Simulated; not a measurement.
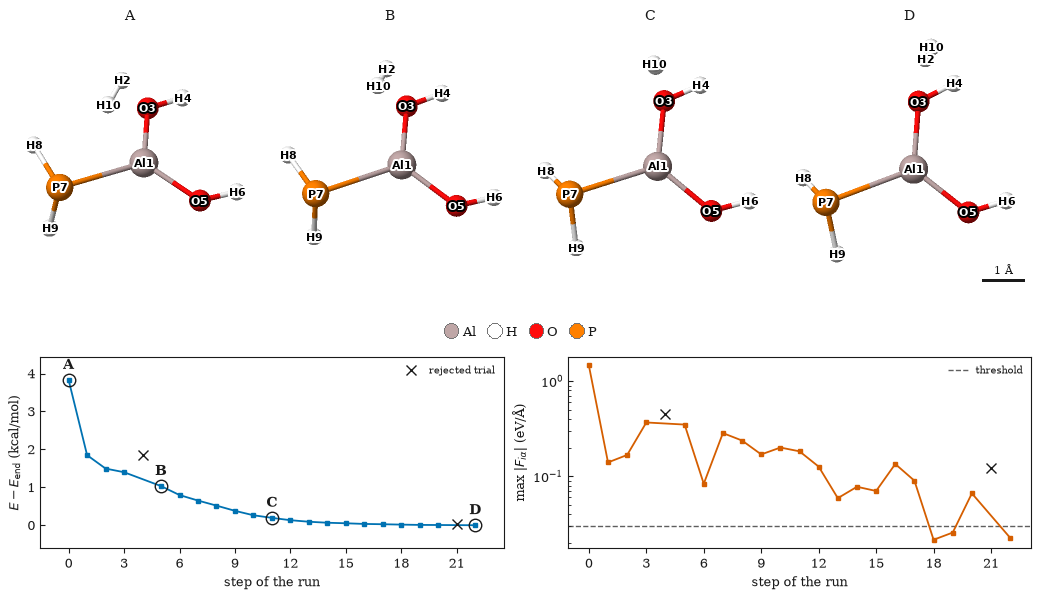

Frames of a relaxation of AlPH$_{6}$O$_{2}$, marked on the history of the run. A ball-and-stick model, seen from a free direction.

The run was meant to prepare an end point of a later path (reaction) calculation, from a guessed geometry; whether the relaxed structure still is that end point isn't judged here.

Theory: RKS PBE/6-31G*.

Input file:
```yaml
crystal:
  periodic: [false, false, false]
  atoms:
    - { symbol: Al, position_ang: [0.004829, 0.613987, -0.196555] }
    - { symbol: H, position_ang: [0.124647, -0.174052, 2.449417] }
    - { symbol: O, position_ang: [1.465042, -0.305032, -0.302381] }
    - { symbol: H, position_ang: [1.504105, -1.13211, -0.813355] }
    - { symbol: O, position_ang: [-1.500847, 0.117733, -0.88643] }
    - { symbol: H, position_ang: [-1.577718, -0.723194, -1.369851] }
    - { symbol: P, position_ang: [0.02854, 2.606556, 0.940359] }
    - { symbol: H, position_ang: [1.43253, 2.452091, 1.210024] }
    - { symbol: H, position_ang: [0.284064, 3.398839, -0.233544] }
    - { symbol: H, position_ang: [-0.210093, 0.455982, 2.429116] }
basis:
  gaussian: { orbitals: "6-31G*" }
hamiltonian:
  xc: pbe
relax:
  f_tol: 0.03
  max_steps: 50
output:
  orbitals: {}
```

Command:
```bash
dft run input.yaml --threads 1 --pin off --max-ram 2048MiB --backend cpu --events-out ev --progress --plain --runs-dir out
```

Question: Describe the path.

Answer: The atom that moves furthest after the best rigid fit is H10 (1.79 Å). By element the largest moves are H 1.79 Å, P 0.64 Å, O 0.61 Å, Al 0.30 Å. Some distances before and after: H2–H10 0.714 → 0.753 Å, Al1–P7 2.294 → 2.329 Å. Bond angles that change, for instance: Al1–P7–H8 90.6° → 92.6°. Among other motions, groups turn about Al1–P7 by about 40°. The energy falls by 3.83 kcal/mol in 20 accepted moves (22 points after the start). The largest force component goes from 1.5 to 0.023 eV/Å. The line search rejected the trial steps at points 4, 21 of the run, counted from 0. The forces were under the threshold at step 18 (counted from 0), but the run went on from there. From step 0 to 5: H10 moves most (0.62 Å), energy −2.80 kcal/mol. From step 5 to 11: H10 moves most (0.65 Å), energy −0.84 kcal/mol. From step 11 to 22: H10 moves most (0.58 Å), energy −0.19 kcal/mol.

| step | E − E(0), kcal/mol | largest force component, eV/Å | note |
| --- | --- | --- | --- |
| 0 | 0.00 | 1.4641 |  |
| 1 | -1.98 | 0.1401 |  |
| 2 | -2.34 | 0.1679 |  |
| 3 | -2.43 | 0.3684 |  |
| 4 | -1.99 | 0.4498 | rejected |
| 5 | -2.80 | 0.3502 |  |
| 6 | -3.03 | 0.0836 |  |
| 7 | -3.18 | 0.2850 |  |
| 8 | -3.31 | 0.2379 |  |
| 9 | -3.45 | 0.1700 |  |
| 10 | -3.57 | 0.2008 |  |
| 11 | -3.64 | 0.1833 |  |
| 12 | -3.70 | 0.1265 |  |
| 13 | -3.74 | 0.0590 |  |
| 14 | -3.76 | 0.0777 |  |
| 15 | -3.78 | 0.0702 |  |
| 16 | -3.80 | 0.1348 |  |
| 17 | -3.80 | 0.0900 |  |
| 18 | -3.81 | 0.0216 |  |
| 19 | -3.82 | 0.0257 |  |
| 20 | -3.82 | 0.0662 |  |
| 21 | -3.81 | 0.1218 | rejected |
| 22 | -3.83 | 0.0226 |  |

Limits of the set-up: the start holds two separate molecules, 2.6 Å apart at their closest, whose relative position is a soft coordinate and is computed without a dispersion correction.

Timing: the PBE/6-31G* relaxation behind this (10 atoms in its input) needed 1.8 min (wall time) on one thread of Arm Neoverse N1, with a peak memory of 0.13 GiB. The host was shared with other jobs. The program was a development build.
